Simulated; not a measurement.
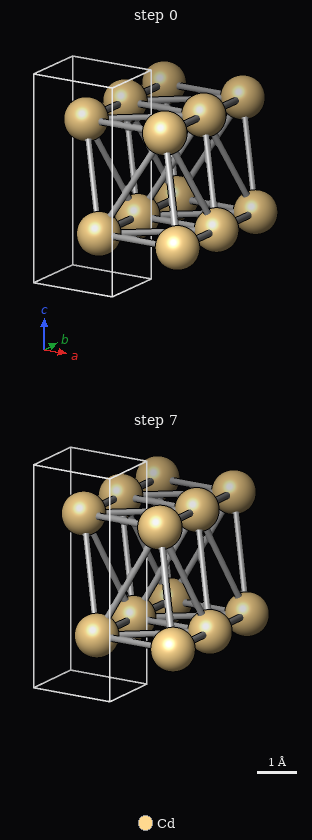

The structure of crystalline Cd (a generated structure, set up in Cmcm) before (top) and after (bottom) a relaxation, at one scale.

The picture is a ball-and-stick view of the cell of the calculation, repeated 2 × 3 × 1 with one cell outlined, seen slightly off an axis.

Theory: DFT PBE, scalar-relativistic, plane waves, PAW. Set-up: plane-wave cutoff 420 eV; k-point mesh 20 × 20 × 10; occupations gaussian; smearing width 0.1 eV; no spin polarisation; cell and atoms relaxed; force threshold 0.01 eV/Å; at most 80 steps.

**Summarise the run.**

The energy falls by 4.5 meV per atom in 6 accepted moves (7 points after the start). The pressure goes from 0.06 to −0.01 GPa. At 1 point the geometry stayed and the basis and grid were re-selected for the new cell (energy shift of 0.1 meV per atom at most each time). The largest moves relative to the cell, 0.030 Å, are those of Cd atoms. The volume changes by +1.7 %, with a = b 3.059 → 3.007 Å (−1.7 %), c 5.514 → 5.885 Å (+6.7 %), γ 118.5° → 120.0°. Among the contacts that change: Cd–Cd 3.234 → 3.416 Å, Cd–Cd 3.126 → 3.007 Å, Cd–Cd 3.305 → 3.416 Å, Cd–Cd 3.059 → 3.007 Å. The space group (tolerance 0.01 Å) goes from Cmcm (No. 63) to P6_3/mmc (No. 194). Cost: 4.4 min on 1 thread of Arm Neoverse V1, on a shared host, peak memory 0.78 GiB.
